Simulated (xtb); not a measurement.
**Frequency calculation of CH₆O₃Si (part 1 of 2)**

CH₆O₃Si, computed with GFN2-xTB (xtb 6.7.1 later snapshot).

The geometry was optimised with GFN2-xTB.

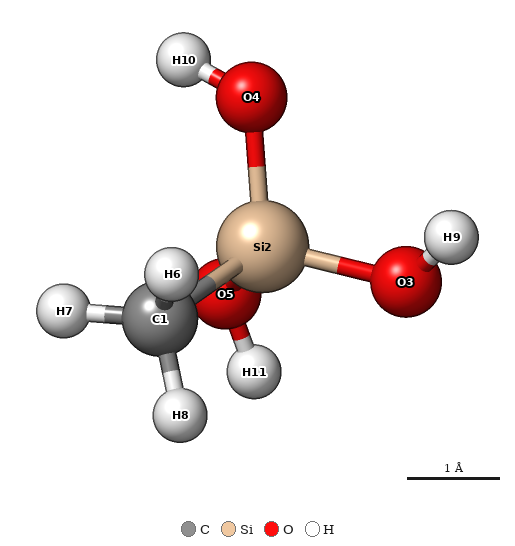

Figure 1. The structure (ball-and-stick view, seen at a tilt; atoms are numbered from 1 in the order of the input). Bond lengths as drawn: C–H 1.09 Å, C–Si 1.90 Å, H–O 0.95 Å and O–Si 1.63 Å.

## Input (mol.xyz)
```
11

C     -0.94219600     1.04099100     0.23166500
Si     0.31689400    -0.34838700    -0.07367900
O      0.36271000    -1.38565300     1.18111400
O      1.81704800     0.25229500    -0.27594500
O     -0.06107900    -1.20087600    -1.40886300
H     -0.59568400     1.73160000     0.99439300
H     -1.12422700     1.61827900    -0.66961900
H     -1.89801600     0.64614500     0.56215400
H      0.86451200    -1.14932800     1.95487200
H      2.05882400     0.61031300    -1.12430200
H     -0.73338600    -1.87247900    -1.35109300
```

Hardware: 1 thread of Arm Neoverse V2, 24 GiB of memory available, shared host.

Launch command:
```bash
xtb mol.xyz --ptb --hess --raman > run.log 2> xtb.err
```

## The program's output
```
* xtb version 6.7.1
   ID    Z sym.   atoms
    1    6 C      1
    2   14 Si     2
    3    8 O      3-5
    4    1 H      6-11

           -------------------------------------------------
          |                Calculation Setup                |
           -------------------------------------------------

          program call               : xtb mol.xyz --ptb --hess --raman
          coordinate file            : mol.xyz
          omp threads                :                     1

           -------------------------------------------------
          |                 G F N 2 - x T B                 |
           -------------------------------------------------

      * Hamiltonian:
        H0-scaling (s, p, d)           1.850000    2.230000    2.230000
        zeta-weighting                 0.500000
      * Dispersion:
        s8                             2.700000
        a1                             0.520000
        a2                             5.000000
        s9                             5.000000
      * Repulsion:
        kExp                           1.500000    1.000000
        rExp                           1.000000
      * Coulomb:
        alpha                          2.000000
        third order                    shell-resolved
        anisotropic                    true
        a3                             3.000000
        a5                             4.000000
        cn-shift                       1.200000
        cn-exp                         4.000000
        max-rad                        5.000000

          ...................................................
          :                      SETUP                      :
          :.................................................:
          :  # basis functions                  32          :
          :  # atomic orbitals                  31          :
          :  # shells                           17          :
          :  # electrons                        32          :
          :  max. iterations                   250          :
          :  Hamiltonian                  GFN2-xTB          :
          :  restarted?                      false          :
          :  GBSA solvation                  false          :
          :  PC potential                    false          :
          :  electronic temp.          300.0000000     K    :
          :  accuracy                    1.0000000          :
          :  -> integral cutoff          0.2500000E+02      :
          :  -> integral neglect         0.1000000E-07      :
          :  -> SCF convergence          0.1000000E-05 Eh   :
          :  -> wf. convergence          0.1000000E-03 e    :
          :  Broyden damping             0.4000000          :
          :  net charge                          0          :
          :  unpaired electrons                  0          :
          ...................................................

 iter      E             dE          RMSdq      gap      omega  full diag
   1    -19.3826912 -0.193827E+02  0.535E+00    9.57       0.0  T
   2    -19.4163023 -0.336111E-01  0.295E+00    8.61       1.0  T
   3    -19.4154282  0.874149E-03  0.998E-01    8.91       1.0  T
   4    -19.4204218 -0.499367E-02  0.495E-01    8.44       1.0  T
   5    -19.4169718  0.345002E-02  0.663E-01    8.83       1.0  T
   6    -19.4213120 -0.434016E-02  0.241E-01    8.67       1.0  T
   7    -19.4218565 -0.544549E-03  0.666E-02    8.61       1.0  T
   8    -19.4218992 -0.427118E-04  0.642E-03    8.59       4.7  T
   9    -19.4218989  0.330777E-06  0.659E-03    8.59       4.6  T
  10    -19.4218993 -0.397844E-06  0.846E-04    8.59      35.6  T
  11    -19.4218993  0.617056E-08  0.105E-03    8.59      28.7  T
  12    -19.4218993 -0.116527E-07  0.195E-04    8.59     154.9  T

   *** convergence criteria satisfied after 12 iterations ***

         #    Occupation            Energy/Eh            Energy/eV
      -------------------------------------------------------------
         1        2.0000           -0.7921673             -21.5560
       ...           ...                  ...                  ...
        10        2.0000           -0.4802779             -13.0690
        11        2.0000           -0.4802365             -13.0679
        12        2.0000           -0.4576078             -12.4521
        13        2.0000           -0.4575905             -12.4517
        14        2.0000           -0.4517579             -12.2930
        15        2.0000           -0.4517492             -12.2927
        16        2.0000           -0.4003420             -10.8939 (HOMO)
        17                         -0.0846732              -2.3041 (LUMO)
        18                         -0.0845924              -2.3019
        19                         -0.0346227              -0.9421
        20                          0.0540608               1.4711
        21                          0.0935513               2.5457
       ...                                ...                  ...
        31                          0.8172605              22.2388
      -------------------------------------------------------------
                  HL-Gap            0.3156688 Eh            8.5898 eV
             Fermi-level           -0.2425076 Eh           -6.5990 eV

 SCC (total)                   0 d,  0 h,  0 min,  0.004 sec
 SCC setup                      ...        0 min,  0.000 sec (  1.464%)
 Dispersion                     ...        0 min,  0.000 sec (  1.046%)
 classical contributions        ...        0 min,  0.000 sec (  0.156%)
 integral evaluation            ...        0 min,  0.001 sec ( 12.836%)
 iterations                     ...        0 min,  0.003 sec ( 58.414%)
 molecular gradient             ...        0 min,  0.001 sec ( 24.712%)
 printout                       ...        0 min,  0.000 sec (  1.146%)

         :::::::::::::::::::::::::::::::::::::::::::::::::::::
         ::                     SUMMARY                     ::
         :::::::::::::::::::::::::::::::::::::::::::::::::::::
         :: total energy             -19.264119821928 Eh    ::
         :: gradient norm              0.000088132234 Eh/a0 ::
         :: HOMO-LUMO gap              8.589784543433 eV    ::
         ::.................................................::
         :: SCC energy               -19.421890001094 Eh    ::
         :: -> isotropic ES            0.092609692738 Eh    ::
         :: -> anisotropic ES         -0.000406010703 Eh    ::
         :: -> anisotropic XC          0.001798106955 Eh    ::
         :: -> dispersion             -0.005768318779 Eh    ::
         :: repulsion energy           0.157770179166 Eh    ::
         :: add. restraining           0.000000000000 Eh    ::
         :: total charge               0.000000000000 e     ::
         :::::::::::::::::::::::::::::::::::::::::::::::::::::

           -------------------------------------------------
          |                Numerical Hessian                |
           -------------------------------------------------
step length          :   0.00500
SCC accuracy         :   0.30000
Hessian scale factor :   1.00000
frozen atoms in %    :   0.00000    0
RMS gradient         :   0.00009
estimated CPU  time      0.00 min
Hessian matrix computed using GFN2-xTB.

           -------------------------------------------------
          |                      P T B                      |
           -------------------------------------------------

                              @@@ @

Calculating vibrational intensities using PTB ...
estimated CPU  time      0.03 min
... done.

writing file <hessian>, containing the non-mass-weighted Hessian matrix in atomic units (Eₕ/Bohr²).

 projected vibrational frequencies (cm⁻¹)
eigval :       -0.00    -0.00    -0.00     0.00     0.00     0.00
eigval :       97.76   158.21   158.72   229.66   229.82   243.07
eigval :      288.69   288.79   323.18   695.97   810.28   810.43
eigval :      818.89   828.76   828.99   859.08   950.14   950.38
eigval :     1394.12  1497.05  1497.10  3046.18  3046.37  3052.85
eigval :     3704.33  3704.71  3704.78
           -------------------------------------------------
          |                Property Printout                |
           -------------------------------------------------

    * Orbital Energies and Occupations

         #    Occupation            Energy/Eh            Energy/eV
      -------------------------------------------------------------
         1        2.0000           -0.7921682             -21.5560
       ...           ...                  ...                  ...
         4        2.0000           -0.6257804             -17.0284
         5        2.0000           -0.5622408             -15.2993
         6        2.0000           -0.5622207             -15.2988
         7        2.0000           -0.5616763             -15.2840
         8        2.0000           -0.5083661             -13.8333
         9        2.0000           -0.4842654             -13.1775
        10        2.0000           -0.4802779             -13.0690
        11        2.0000           -0.4802365             -13.0679
        12        2.0000           -0.4576072             -12.4521
        13        2.0000           -0.4575900             -12.4517
        14        2.0000           -0.4517573             -12.2929
        15        2.0000           -0.4517485             -12.2927
        16        2.0000           -0.4003421             -10.8939 (HOMO)
        17                         -0.0846761              -2.3042 (LUMO)
        18                         -0.0845953              -2.3020
        19                         -0.0346255              -0.9422
        20                          0.0540607               1.4711
        21                          0.0935502               2.5456
        22                          0.0935559               2.5458
        23                          0.2119504               5.7675
        24                          0.2172500               5.9117
        25                          0.2173097               5.9133
        26                          0.2593823               7.0582
        27                          0.2593964               7.0585
       ...                                ...                  ...
        31                          0.8172582              22.2387
      -------------------------------------------------------------
                  HL-Gap            0.3156660 Eh            8.5897 eV
             Fermi-level           -0.2425091 Eh           -6.5990 eV

     #   Z          covCN         q      C6AA      α(0)
     1   6          3.650    -0.212    25.077     7.193
     2  14          3.199     0.638   135.036    24.434
     3   8          1.576    -0.481    22.539     6.406
     4   8          1.576    -0.481    22.538     6.406
     5   8          1.576    -0.481    22.538     6.406
     6   1          0.925     0.029     2.605     2.524
     7   1          0.925     0.029     2.605     2.524
     8   1          0.925     0.029     2.605     2.524
     9   1          0.811     0.310     0.690     1.304
    10   1          0.811     0.310     0.690     1.304
    11   1          0.811     0.310     0.690     1.304

 Mol. C6AA /au·bohr⁶  :       1413.146777
 Mol. C8AA /au·bohr⁸  :      44423.110786
 Mol. α(0) /au        :         62.330240

Wiberg/Mayer (AO) data.
largest (>0.10) Wiberg bond orders for each atom

 ---------------------------------------------------------------------------
     #   Z sym  total        # sym  WBO       # sym  WBO       # sym  WBO
```

Time and hardware: the xtb run behind this (11 atoms in its input) took 2.2 s (wall time) on one thread of Arm Neoverse V2. The machine was shared, so the time is rough.
